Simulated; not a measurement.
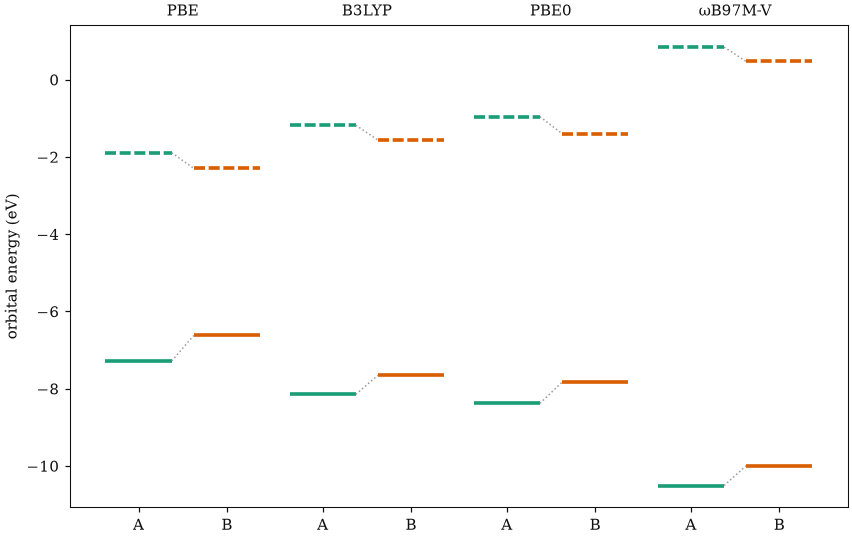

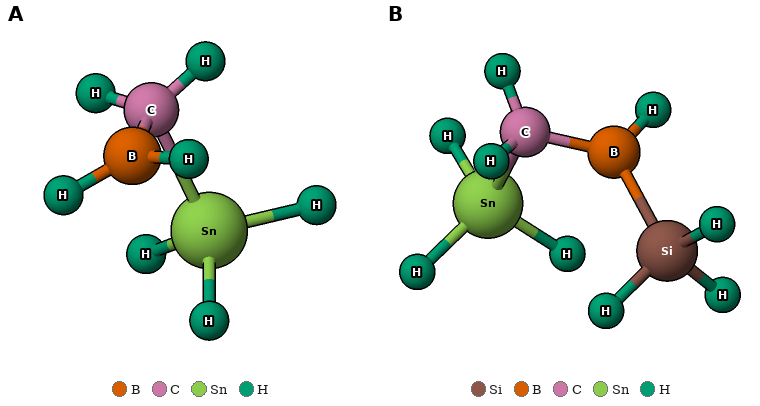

One change: A, CH₇BSn (SMILES B[CH2][SnH3]), becomes B, CH₉BSiSn (SMILES [SiH3]B[CH2][SnH3]). H on B is replaced by SiH₃. HOMO (solid) and LUMO (dashed) computed in def2-TZVPP at PBE0-D4/def2-TZVP geometries, both minima by their frequencies, gas phase. Empty levels above zero depend strongly on the basis.

What does the change do to HOMO and LUMO?

PBE: the HOMO rises by 0.66 eV, the LUMO falls by 0.40 eV, and the separation goes from 5.39 to 4.33 eV. B3LYP: the HOMO rises by 0.49 eV, the LUMO falls by 0.39 eV, and the separation goes from 6.97 to 6.09 eV. PBE0: the HOMO rises by 0.55 eV, the LUMO falls by 0.44 eV, and the separation goes from 7.42 to 6.43 eV. ωB97M-V: the HOMO rises by 0.51 eV, the LUMO falls by 0.37 eV, and the separation goes from 11.35 to 10.47 eV.

Do the functionals agree on the effect?

They agree on the direction for both levels; the HOMO shift lies between 0.49 and 0.66 eV and the LUMO shift between −0.44 and −0.37 eV, while the separations themselves differ by up to 6.1 eV between functionals.

Note: core potentials past krypton; spin-orbit coupling is left out, and with Sn it can shift these values; one conformer of each flexible molecule.
